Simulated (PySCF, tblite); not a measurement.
# C₅H₅FO: bond homolysis

Wanted: bond homolysis for C₅H₅FO (`C#CC1(F)COC1`).

Programs: tblite 0.8.0 and PySCF 2.14.0, with routines of our own; each step states its level. All values are computed. Atoms count from 0.

## (1) The system as given

12 atoms, charge 0, multiplicity 1; geometry from: start built from the parent or by distance geometry.

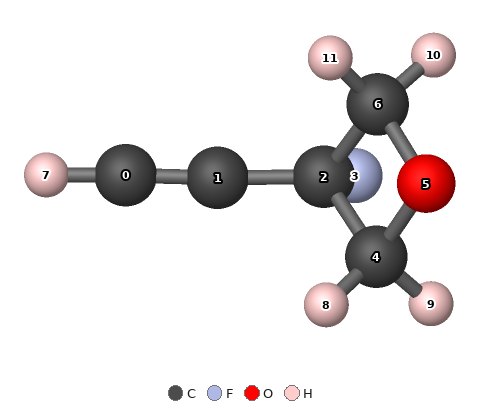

The starting geometry (carbon dark grey, fluorine light blue, oxygen red, hydrogen pink).

## (2) Relaxing the molecule with GFN2-xTB

The job: settings as JSON, then the geometry in Å.

```
{"job": {"kind": "relax", "xc": "GFN2-xTB", "basis": "xTB"}, "charge": 0, "multiplicity": 1}
C      2.503400    -0.361600    -0.412700
C      1.275200    -0.324900    -0.430200
C     -0.147600    -0.319600    -0.410000
F     -0.611300    -1.069400    -1.457100
C     -0.813100     1.075200    -0.292100
O     -1.456200     0.753200     0.947300
C     -0.839000    -0.553800     0.934700
H      3.564400    -0.369200    -0.407000
H     -0.120700     1.923400    -0.198100
H     -1.560800     1.301000    -1.070900
H     -1.606200    -1.351200     0.937600
H     -0.185600    -0.704500     1.806300
```

On the command line:

```console
> OMP_NUM_THREADS=1 python redox_run.py task.json out
```

This one command runs all jobs of the session in turn.

Output:

```text
step      E/eV     max force
  0    -597.07174    4.073
  1    -596.84410   10.413
  2    -597.17948    0.746
  3    -597.18485    0.228
  4    -597.18935    0.293
  5    -597.19157    0.271
  6    -597.19327    0.106
  7    -597.19422    0.079
  8    -597.19507    0.129
  9    -597.19554    0.096
 10    -597.19578    0.042
 11    -597.19595    0.043
 12    -597.19615    0.081
 13    -597.19639    0.083
 14    -597.19664    0.049
 15    -597.19690    0.063
 16    -597.19720    0.095
 17    -597.19754    0.100
 18    -597.19786    0.065
 19    -597.19813    0.048
 20    -597.19838    0.063
 21    -597.19869    0.088
 22    -597.19911    0.090
 23    -597.19956    0.060
 24    -597.19989    0.044
 25    -597.20008    0.049
 26    -597.20022    0.043
 27    -597.20032    0.028
 28    -597.20039    0.021
 29    -597.20046    0.023
 30    -597.20051    0.022
 31    -597.20056    0.014
 32    -597.20059    0.014
 33    -597.20061    0.015
 34    -597.20064    0.018
 35    -597.20070    0.022
 36    -597.20076    0.021
 37    -597.20081    0.020
 38    -597.20085    0.018
 39    -597.20090    0.021
 40    -597.20097    0.030
 41    -597.20105    0.025
 42    -597.20109    0.011
 43    -597.20110    0.004
```

The steps of the relaxation: (not every step is listed) (the energy doesn't fall at every step)

| step | energy from step 0 (eV) | largest force (eV/Å) |
| --- | --- | --- |
| 0 | 0.0000 | 4.0733 |
| 1 | 0.2276 | 10.4131 |
| 2 | -0.1077 | 0.7456 |
| 3 | -0.1131 | 0.2283 |
| 4 | -0.1176 | 0.2931 |
| 5 | -0.1198 | 0.2706 |
| 6 | -0.1215 | 0.1060 |
| 7 | -0.1225 | 0.0785 |
| 8 | -0.1233 | 0.1292 |
| 11 | -0.1242 | 0.0433 |
| 14 | -0.1249 | 0.0490 |
| 17 | -0.1258 | 0.0996 |
| 20 | -0.1266 | 0.0630 |
| 23 | -0.1278 | 0.0602 |
| 26 | -0.1285 | 0.0433 |
| 29 | -0.1287 | 0.0227 |
| 32 | -0.1289 | 0.0137 |
| 35 | -0.1290 | 0.0215 |
| 38 | -0.1291 | 0.0182 |
| 39 | -0.1292 | 0.0211 |
| 40 | -0.1292 | 0.0301 |
| 41 | -0.1293 | 0.0253 |
| 42 | -0.1294 | 0.0112 |
| 43 | -0.1294 | 0.0042 |

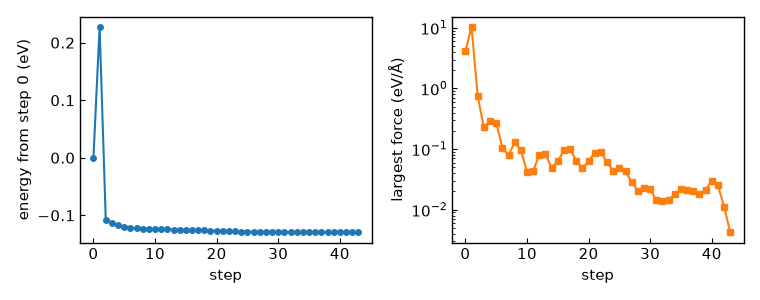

Energy and largest force along the relaxation.

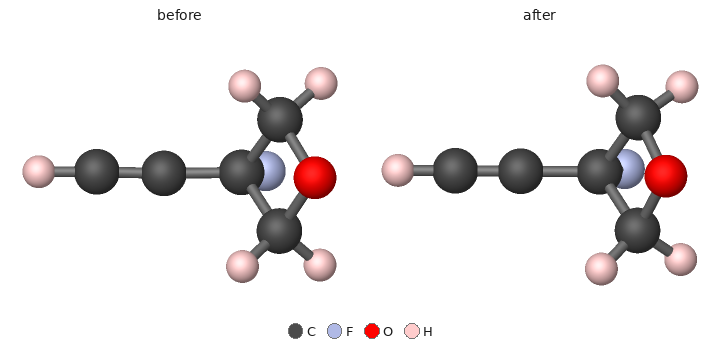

Before and after, at one scale.

Distances of close pairs at the start and the end, largest changes first:

| bond | before (Å) | after (Å) | change (Å) |
| --- | --- | --- | --- |
| C0–C1 | 1.229 | 1.197 | -0.032 |
| C1–C2 | 1.423 | 1.445 | +0.022 |
| O5–C6 | 1.445 | 1.428 | -0.018 |
| C6–H10 | 1.107 | 1.094 | -0.013 |
| C2–F3 | 1.369 | 1.381 | +0.012 |
| C0–H7 | 1.061 | 1.049 | -0.012 |
| C2–C4 | 1.550 | 1.539 | -0.011 |
| C4–H9 | 1.103 | 1.093 | -0.010 |

The next job starts from the end point, and lists it.

## (3) Infrared spectrum with GFN2-xTB

The job: settings as JSON, then the geometry in Å.

```
{"job": {"kind": "ir", "xc": "GFN2-xTB", "basis": "xTB"}, "charge": 0, "multiplicity": 1}
C      2.496759    -0.340179    -0.393198
C      1.299940    -0.320682    -0.397127
C     -0.144502    -0.297140    -0.400845
F     -0.629319    -1.071376    -1.436727
C     -0.812243     1.085868    -0.302192
O     -1.323095     0.780360     0.995644
C     -0.842984    -0.563394     0.944456
H      3.545905    -0.354157    -0.385919
H     -0.136266     1.943410    -0.293774
H     -1.609016     1.231982    -1.036563
H     -1.655590    -1.291426     0.870626
H     -0.187192    -0.804639     1.783565
```

Output:

```text
mode    cm-1     km/mol
  1     100.1      7.42
  2     157.0      0.03
  3     171.5      8.78
  4     333.3      6.83
  5     371.6      3.80
  6     463.6      3.37
  7     488.5      4.43
  8     614.3     12.78
  9     668.0     31.13
 10     683.0     12.29
 11     844.7      1.76
 12     904.6     39.22
 13     919.8      0.56
 14    1021.7     15.50
 15    1062.1      3.63
 16    1073.3     71.13
 17    1097.5      4.98
 18    1108.4      5.59
 19    1143.1    102.71
 20    1226.3     29.75
 21    1238.4      0.00
 22    1265.0      1.85
 23    1445.3      0.10
 24    1455.1      2.27
 25    2281.5      0.67
 26    2948.9     19.59
 27    2950.2     29.68
 28    2967.8      7.22
 29    2969.9     49.32
 30    3395.0     14.06
ZPE 223.519  H(298)-E 243.829  G(298)-E 142.881 kJ/mol  S 338.58 J/(mol K)
```

The strongest bands and the atoms that carry them (share of the mass-weighted mode):

| cm⁻¹ | km/mol | atoms |
| --- | --- | --- |
| 668 | 31.1 | H7 79 %, C0 10 % |
| 905 | 39.2 | F3 17 %, C4 17 %, C6 17 %, H8 15 % |
| 1073 | 71.1 | O5 37 %, C4 19 %, C6 19 %, C2 15 % |
| 1143 | 102.7 | C2 46 %, O5 12 %, H8 10 %, H11 10 % |
| 1226 | 29.8 | C2 51 %, H9 15 %, H10 15 % |
| 2949 | 19.6 | H10 81 % |
| 2950 | 29.7 | H9 79 %, H8 11 % |
| 2970 | 49.3 | H8 43 %, H11 40 % |

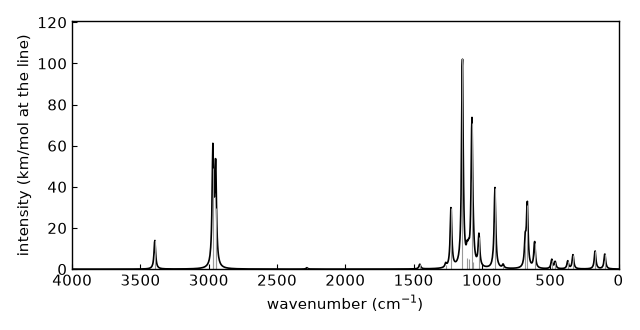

The infrared spectrum from these modes, unscaled. Lines are broadened to a width of 14 cm⁻¹ (Lorentzian).

## (4) Optimising the geometry at PBE0-D3(BJ)/def2-SVP

The job, as its differences from that of step 3:

```diff
@@ -1,2 +1,2 @@
-{"job": {"kind": "ir", "xc": "GFN2-xTB", "basis": "xTB"}, "charge": 0, "multiplicity": 1}
+{"job": {"xc": "PBE0", "basis": "def2-SVP", "d3": "d3bj", "grid": 1, "kind": "geom"}, "charge": 0, "multiplicity": 1}
 C      2.496759    -0.340179    -0.393198
```

Output:

```text
step   0  E = -367.80495782  max force = 0.021374
step   1  E = -367.80655826  max force = 0.003973
step   2  E = -367.80661448  max force = 0.000429
step   3  E = -367.80663844  max force = 0.001107
step   4  E = -367.80666031  max force = 0.001161
step   5  E = -367.80666269  max force = 0.000195
optimisation converged
```

Run time: 52 s. Hardware: 1 thread of Intel Xeon at 2.70GHz, shared host.

Step by step:

| step | energy from step 0 (eV) | largest force component (eV/Å) |
| --- | --- | --- |
| 0 | 0.0000 | 1.0991 |
| 1 | -0.0436 | 0.2043 |
| 2 | -0.0451 | 0.0221 |
| 3 | -0.0457 | 0.0569 |
| 4 | -0.0463 | 0.0597 |
| 5 | -0.0464 | 0.0100 |

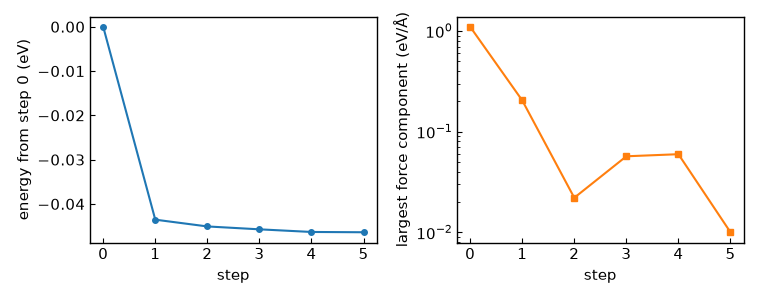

Energy and largest force along the relaxation.

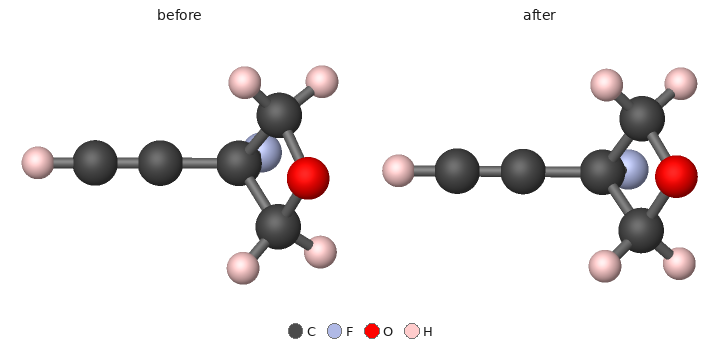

Before and after, at one scale.

Close pairs (by a distance rule), those that changed most:

| bond | before (Å) | after (Å) | change (Å) |
| --- | --- | --- | --- |
| C0–H7 | 1.049 | 1.075 | +0.025 |
| C0–C1 | 1.197 | 1.210 | +0.013 |
| C6–H11 | 1.092 | 1.102 | +0.010 |
| C4–H8 | 1.092 | 1.102 | +0.010 |
| C1–C2 | 1.445 | 1.455 | +0.010 |
| C4–H9 | 1.093 | 1.103 | +0.010 |
| C6–H10 | 1.094 | 1.103 | +0.010 |
| C2–F3 | 1.381 | 1.372 | -0.009 |

The end geometry stands in the next job.

| at the end point | value |
| --- | --- |
| point group (found at 0.08 Å tolerance) | Cs |
| rotational constants (GHz, main isotopes) | 4.551, 2.220, 1.899 |
| dipole moment (D) | 1.59 |

## (5) Single point (C₅H₅FO): B3LYP-D3(BJ)/def2-TZVP

Geometry: PBE0-D3(BJ)/def2-SVP.

The job: settings as JSON, then the geometry in Å.

```
{"job": {"kind": "sp", "xc": "B3LYP", "basis": "def2-TZVP", "d3": "d3bj", "grid": 2}, "charge": 0, "multiplicity": 1}
C      2.501928    -0.347059    -0.496875
C      1.292891    -0.307557    -0.473104
C     -0.159178    -0.242566    -0.418642
F     -0.699433    -0.874771    -1.510030
C     -0.811408     1.124459    -0.147192
O     -1.430679     0.648785     1.040323
C     -0.852807    -0.641643     0.895562
H      3.575705    -0.383466    -0.521270
H     -0.111033     1.955454     0.036392
H     -1.531059     1.402770    -0.935750
H     -1.597776    -1.440622     0.741745
H     -0.179157    -0.906905     1.726722
```

Output:

```text
coarse grid: 10704 points
cycle   1  E = -368.5265286280  dE =  1.072e+00  |g| = 8.362e-01  |ddm| = 3.581e+00
cycle   2  E = -368.3184433352  dE =  2.081e-01  |g| = 1.388e+00  |ddm| = 3.072e+00
cycle   3  E = -368.6423505912  dE = -3.239e-01  |g| = 1.627e-01  |ddm| = 2.164e+00
cycle   4  E = -368.6458799245  dE = -3.529e-03  |g| = 1.043e-01  |ddm| = 2.700e-01
cycle   5  E = -368.6481643335  dE = -2.284e-03  |g| = 3.831e-02  |ddm| = 1.295e-01
cycle   6  E = -368.6485015541  dE = -3.372e-04  |g| = 6.785e-03  |ddm| = 3.130e-02
cycle   7  E = -368.6485098547  dE = -8.301e-06  |g| = 2.396e-03  |ddm| = 7.362e-03
final grid: 105712 points
cycle   8  E = -368.6474676567  dE = -6.700e-05  |g| = 6.792e-03  |ddm| = 1.179e-01
cycle   9  E = -368.6474556937  dE =  1.196e-05  |g| = 1.073e-02  |ddm| = 1.273e-02
cycle  10  E = -368.6474757448  dE = -2.005e-05  |g| = 1.063e-03  |ddm| = 8.931e-03
cycle  11  E = -368.6474759181  dE = -1.733e-07  |g| = 4.520e-04  |ddm| = 1.671e-03
cycle  12  E = -368.6474759499  dE = -3.181e-08  |g| = 2.440e-04  |ddm| = 6.665e-04
cycle  13  E = -368.6474759642  dE = -1.427e-08  |g| = 5.364e-05  |ddm| = 3.223e-04
cycle  14  E = -368.6474759648  dE = -6.426e-10  |g| = 1.137e-05  |ddm| = 7.777e-05
converged SCF energy = -368.6474759648
```

Run time: 38 s. Hardware: 1 thread of Intel Xeon at 2.70GHz, shared host.

## (6) Optimising the geometry with GFN2-xTB

This step treats C5H4FO radical, labelled `C#C[C@]1(F)[CH]OC1` (the label fixes atoms and charge, not where charge and spin sit).

The job: settings as JSON, then the geometry in Å.

```
{"job": {"kind": "relax", "xc": "GFN2-xTB", "basis": "xTB"}, "charge": 0, "multiplicity": 2}
C      2.518200    -0.353200    -0.502200
C      1.282200    -0.298900    -0.496100
C     -0.141700    -0.250200    -0.415500
F     -0.701900    -0.860100    -1.530600
C     -0.814600     1.120600    -0.135900
O     -1.441700     0.647100     1.031500
C     -0.852400    -0.635800     0.884600
H      3.587200    -0.374500    -0.516200
H     -1.522100     1.395900    -0.937000
H     -1.607100    -1.443300     0.747000
H     -0.186100    -0.910900     1.719900
```

Output:

```text
step      E/eV     max force
  0    -580.90831    4.379
  1    -580.68672   11.079
  2    -581.08678    0.848
  3    -581.11107    0.639
  4    -581.15310    0.436
  5    -581.16910    0.448
  6    -581.19253    0.448
  7    -581.20468    0.367
  8    -581.21687    0.258
  9    -581.22749    0.286
 10    -581.23644    0.252
 11    -581.24267    0.211
 12    -581.24622    0.135
 13    -581.24808    0.109
 14    -581.24947    0.117
 15    -581.25112    0.140
 16    -581.25324    0.136
 17    -581.25541    0.130
 18    -581.25711    0.137
 19    -581.25871    0.130
 20    -581.26046    0.122
 21    -581.26295    0.122
 22    -581.26480    0.114
 23    -581.26589    0.079
 24    -581.26641    0.053
 25    -581.26669    0.047
 26    -581.26687    0.036
 27    -581.26701    0.035
 28    -581.26711    0.030
 29    -581.26719    0.028
 30    -581.26726    0.026
 31    -581.26735    0.030
 32    -581.26746    0.041
 33    -581.26759    0.035
 34    -581.26769    0.030
 35    -581.26779    0.029
 36    -581.26790    0.040
 37    -581.26804    0.050
 38    -581.26819    0.036
 39    -581.26829    0.024
 40    -581.26835    0.025
 41    -581.26842    0.031
 42    -581.26850    0.031
 43    -581.26856    0.020
 44    -581.26858    0.011
 45    -581.26860    0.011
 46    -581.26861    0.011
 47    -581.26862    0.010
```

Relaxation path: (not every step is listed) (the energy doesn't fall at every step)

| step | energy from step 0 (eV) | largest force (eV/Å) |
| --- | --- | --- |
| 0 | 0.0000 | 4.3788 |
| 1 | 0.2216 | 11.0788 |
| 2 | -0.1785 | 0.8480 |
| 3 | -0.2028 | 0.6395 |
| 4 | -0.2448 | 0.4364 |
| 5 | -0.2608 | 0.4475 |
| 6 | -0.2842 | 0.4484 |
| 7 | -0.2964 | 0.3667 |
| 8 | -0.3086 | 0.2584 |
| 11 | -0.3344 | 0.2110 |
| 14 | -0.3412 | 0.1166 |
| 17 | -0.3471 | 0.1299 |
| 20 | -0.3521 | 0.1216 |
| 23 | -0.3576 | 0.0792 |
| 26 | -0.3586 | 0.0360 |
| 29 | -0.3589 | 0.0277 |
| 32 | -0.3591 | 0.0412 |
| 35 | -0.3595 | 0.0291 |
| 38 | -0.3599 | 0.0361 |
| 41 | -0.3601 | 0.0305 |
| 42 | -0.3602 | 0.0313 |
| 43 | -0.3602 | 0.0201 |
| 44 | -0.3603 | 0.0114 |
| 45 | -0.3603 | 0.0114 |
| 46 | -0.3603 | 0.0107 |
| 47 | -0.3603 | 0.0102 |

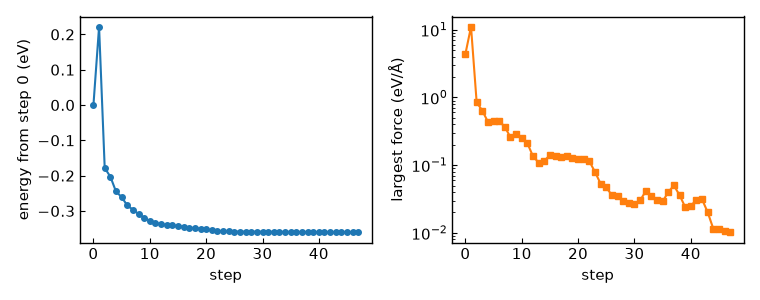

Energy and force, step by step.

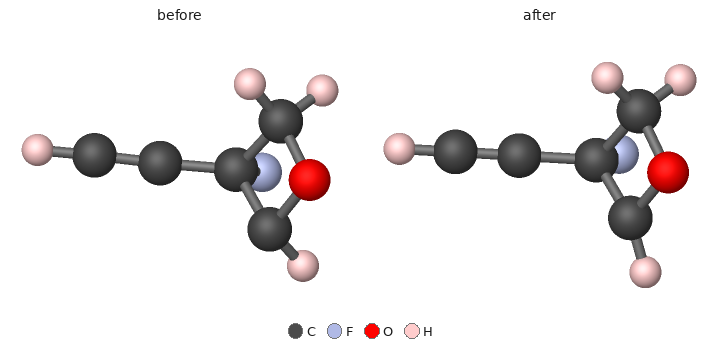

The geometry before (left) and after (right).

Distances of close pairs at the start and the end, largest changes first:

| bond | before (Å) | after (Å) | change (Å) |
| --- | --- | --- | --- |
| C2–C4 | 1.552 | 1.488 | -0.065 |
| C0–C1 | 1.237 | 1.197 | -0.040 |
| C4–H8 | 1.104 | 1.069 | -0.035 |
| C4–O5 | 1.407 | 1.378 | -0.029 |
| C6–H9 | 1.114 | 1.091 | -0.023 |
| C0–H7 | 1.069 | 1.049 | -0.020 |
| C1–C2 | 1.427 | 1.446 | +0.019 |
| C2–C6 | 1.531 | 1.547 | +0.016 |

The next job starts from the end point, and lists it.

## (7) Vibrational analysis with GFN2-xTB

The job: settings as JSON, then the geometry in Å.

```
{"job": {"kind": "ir", "xc": "GFN2-xTB", "basis": "xTB"}, "charge": 0, "multiplicity": 2}
C      2.452924    -0.284681    -0.513065
C      1.256134    -0.306013    -0.491248
C     -0.189504    -0.321012    -0.447453
F     -0.675991    -1.086538    -1.518424
C     -0.870858     0.981290    -0.217128
O     -1.460493     0.605237     0.969981
C     -0.857072    -0.692996     0.897925
H      3.501590    -0.261689    -0.535114
H     -1.244983     1.764576    -0.840631
H     -1.608687    -1.478542     0.810554
H     -0.183185    -0.882865     1.734164
```

Output:

```text
mode    cm-1     km/mol
  1     111.4      1.20
  2     150.5      0.55
  3     205.4      6.73
  4     283.1     41.11
  5     339.1     13.94
  6     448.4     12.24
  7     459.7      1.45
  8     479.8      2.94
  9     613.0     20.07
 10     664.3     27.46
 11     671.4     12.53
 12     832.6     55.47
 13     887.8     25.93
 14     983.5     15.79
 15    1050.0     54.10
 16    1052.0     21.49
 17    1088.4      8.89
 18    1104.8     37.24
 19    1203.5      1.23
 20    1228.3     53.86
 21    1289.7     35.50
 22    1432.4      3.60
 23    2274.2      2.18
 24    2988.8     15.19
 25    2992.0     13.74
 26    3177.5     10.63
 27    3394.7     15.06
ZPE 187.852  H(298)-E 208.834  G(298)-E 105.310 kJ/mol  S 347.22 J/(mol K)
```

Which atoms move in the most intense modes:

| cm⁻¹ | km/mol | atoms |
| --- | --- | --- |
| 283 | 41.1 | H8 68 %, C1 14 % |
| 664 | 27.5 | H7 80 %, C0 11 % |
| 833 | 55.5 | C2 25 %, H9 22 %, H10 14 %, C6 12 % |
| 888 | 25.9 | C6 26 %, O5 21 %, C4 21 %, H8 10 % |
| 1050 | 54.1 | C6 34 %, C2 28 %, O5 19 %, H10 13 % |
| 1105 | 37.2 | H9 37 %, H10 19 %, C2 15 %, C4 11 % |
| 1228 | 53.9 | C2 43 %, C4 16 %, H10 12 %, O5 11 % |
| 1290 | 35.5 | C4 45 %, O5 24 % |

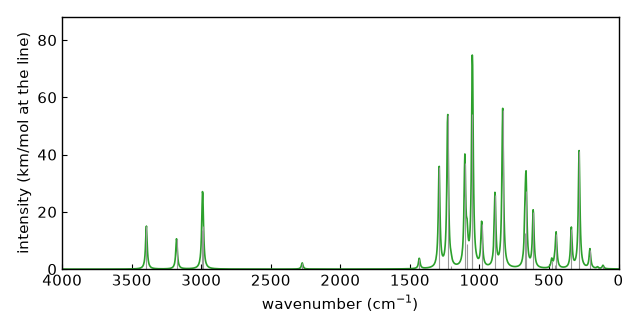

The infrared spectrum from these modes, unscaled. Lines are broadened to a width of 14 cm⁻¹ (Lorentzian).

## (8) Relaxing the molecule at PBE0-D3(BJ)/def2-SVP

This step treats C5H4FO radical, labelled `C#C[C@]1(F)[CH]OC1` (the label fixes atoms and charge, not where charge and spin sit).

The job, as its differences from that of step 7:

```diff
@@ -1,2 +1,2 @@
-{"job": {"kind": "ir", "xc": "GFN2-xTB", "basis": "xTB"}, "charge": 0, "multiplicity": 2}
+{"job": {"xc": "PBE0", "basis": "def2-SVP", "d3": "d3bj", "grid": 1, "kind": "geom"}, "charge": 0, "multiplicity": 2}
 C      2.452924    -0.284681    -0.513065
```

Output:

```text
step   0  E = -367.14725109  max force = 0.021364
step   1  E = -367.14858276  max force = 0.007557
step   2  E = -367.14910279  max force = 0.003931
step   3  E = -367.14937191  max force = 0.002304
step   4  E = -367.14950664  max force = 0.002020
step   5  E = -367.14957021  max force = 0.000889
step   6  E = -367.14960194  max force = 0.000754
step   7  E = -367.14961742  max force = 0.000704
step   8  E = -367.14962855  max force = 0.000528
step   9  E = -367.14963763  max force = 0.000643
step  10  E = -367.14964443  max force = 0.000719
step  11  E = -367.14964720  max force = 0.000413
optimisation converged
```

Wall time 2.3 min (1 thread of Intel Xeon at 2.70GHz, shared host).

Along the way:

| step | energy from step 0 (eV) | largest force component (eV/Å) |
| --- | --- | --- |
| 0 | 0.0000 | 1.0986 |
| 1 | -0.0362 | 0.3886 |
| 2 | -0.0504 | 0.2021 |
| 3 | -0.0577 | 0.1185 |
| 4 | -0.0614 | 0.1039 |
| 5 | -0.0631 | 0.0457 |
| 6 | -0.0640 | 0.0388 |
| 7 | -0.0644 | 0.0362 |
| 8 | -0.0647 | 0.0272 |
| 9 | -0.0649 | 0.0331 |
| 10 | -0.0651 | 0.0370 |
| 11 | -0.0652 | 0.0212 |

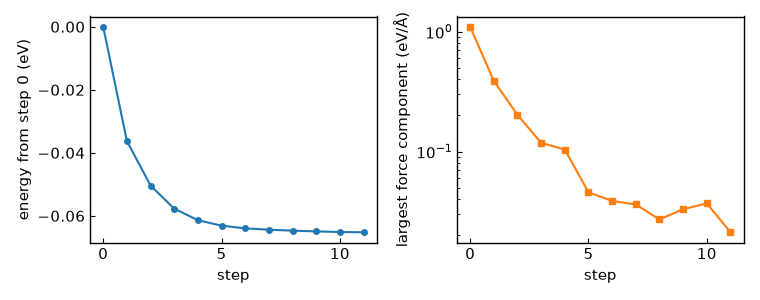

Energy and force, step by step.

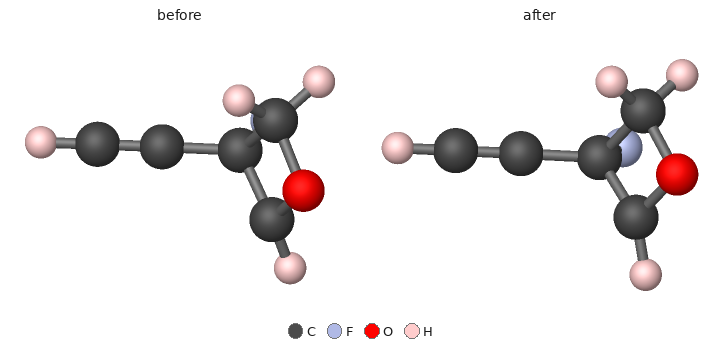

The geometry before (left) and after (right).

Close pairs (by a distance rule), those that changed most:

| bond | before (Å) | after (Å) | change (Å) |
| --- | --- | --- | --- |
| C0–H7 | 1.049 | 1.075 | +0.026 |
| C4–H8 | 1.069 | 1.089 | +0.020 |
| C2–F3 | 1.403 | 1.385 | -0.018 |
| C4–O5 | 1.378 | 1.362 | -0.016 |
| C0–C1 | 1.197 | 1.210 | +0.013 |
| C1–C2 | 1.446 | 1.457 | +0.011 |
| C6–H9 | 1.091 | 1.099 | +0.008 |
| C6–H10 | 1.091 | 1.099 | +0.008 |

The end geometry stands in the next job.

| at the end point | value |
| --- | --- |
| point group (found at 0.08 Å tolerance) | C1 |
| rotational constants (GHz, main isotopes) | 4.760, 2.239, 1.906 |
| dipole moment (D) | 1.41 |
| ⟨S²⟩ | 0.755 |

(Continued in part 2 of 3.)
